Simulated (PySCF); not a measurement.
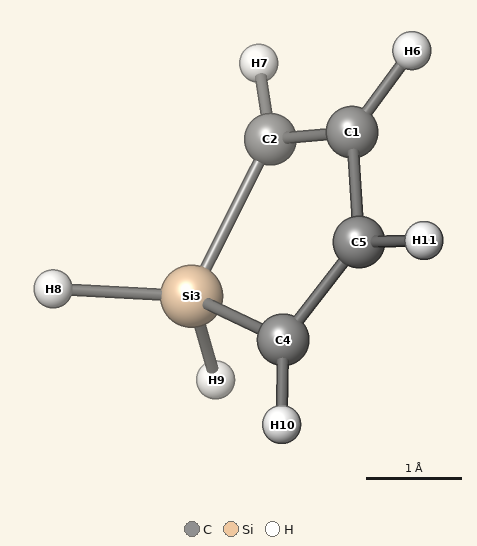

Figure 1. The input geometry (ball-and-stick view, seen at a tilt; atoms are numbered from 1 in the order of the input). Bond lengths as drawn: C–C 1.34 to 1.48 Å, C–H 1.09 Å, C–Si 1.87 Å and H–Si 1.49 Å.

## Frequency calculation, with input and output: C4H6Si

The run: frequency calculation of C4H6Si, SMILES C1=C[SiH2]C=C1. Method and program: PBE0/pcSseg-1 displacements along normal modes, gas phase (PySCF 2.14.0).

The input sets isotopic masses.

### The input
```
{"job": {"xc": "PBE0", "basis": "pcSseg-1", "grid": 2, "temperatures": [100, 350], "kind": "vib", "mass_numbers": [12, 12, 28, 12, 12, 1, 1, 2, 1, 1, 1]}, "charge": 0, "multiplicity": 1}
C      1.013656    -0.879240     0.052487
C     -0.252395    -1.313796     0.178748
Si    -1.358521     0.189695     0.039321
C      0.102059     1.337161    -0.192237
C      1.207925     0.573563    -0.150945
H      1.882357    -1.537812     0.092935
H     -0.493894    -2.362005     0.331187
H     -2.286085     0.150465    -1.127562
H     -2.155864     0.468162     1.268235
H      0.144560     2.412991    -0.337436
H      2.217899     0.971497    -0.258587
```

The first line tells a small driver script what to run in PySCF; the rest is the geometry in Å.

Launched with:
```bash
OMP_NUM_THREADS=1 python <driver script> task.json out
```

### What the program printed
```
mode    cm-1    km/mol   phi_rrr   E(+)/cm-1  E(-)/cm-1
  1    224.28     0.18      -2.3      41.85      41.88
  2    355.12     0.21       0.1      64.56      64.69
  3    488.72     9.82      -1.6      87.93      87.99
  4    510.55    14.45       7.4      92.32      91.68
  5    549.42     7.16       0.7      99.19      99.07
  6    626.53     2.35       0.3     112.88     112.82
  7    691.48     6.95       2.5     125.27     125.11
  8    719.98   161.08      -4.2     130.79     131.25
  9    757.96    11.76      97.3     140.02     133.08
 10    765.69     0.09       0.2     139.62     139.16
 11    846.43    98.64     -42.7     151.21     154.41
 12    875.07    68.68      -0.4     157.68     157.55
 13    960.54     6.46    -182.1     166.63     179.75
 14   1004.70     0.00       0.4     181.75     181.72
 15   1008.22     0.35       0.3     182.15     182.29
 16   1109.65    10.69      16.7     200.96     199.76
 17   1119.49     3.13       0.5     201.96     201.91
 18   1304.00     5.16       0.1     235.10     234.96
 19   1368.04    14.65     -34.2     245.20     247.67
 20   1570.73     3.19    -296.2     272.38     293.70
 21   1612.62    65.54    -748.2     264.99     318.75
 22   1637.50     1.78      -0.3     295.03     295.04
 23   2241.96   106.32   -1229.5     362.45     450.80
 24   3161.75     8.81      24.8     572.71     570.92
 25   3175.91    20.01   -1266.4     528.69     619.74
 26   3223.78     1.47     111.1     586.80     578.82
 27   3225.23     1.56   -1298.4     536.32     629.67
```

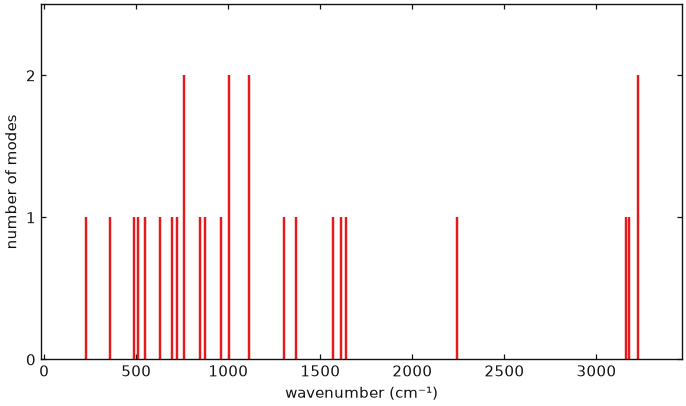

Figure 2. Harmonic vibrational wavenumbers from the force constants; neighbouring modes closer than 14 cm⁻¹ are counted in one stick. 27 modes from 224 to 3225 cm⁻¹, none imaginary.

### Results in brief

| quantity | value |
| --- | --- |
| outcome | converged |
| wavenumbers, lowest and highest | 224 and 3225 cm⁻¹ |
| hardware | 1 CPU thread, shared host |
| wall time | 10 min |
| peak memory | 0.56 GiB |

Hardware: one thread of Intel Xeon Platinum 8488C. The machine was shared with other jobs.
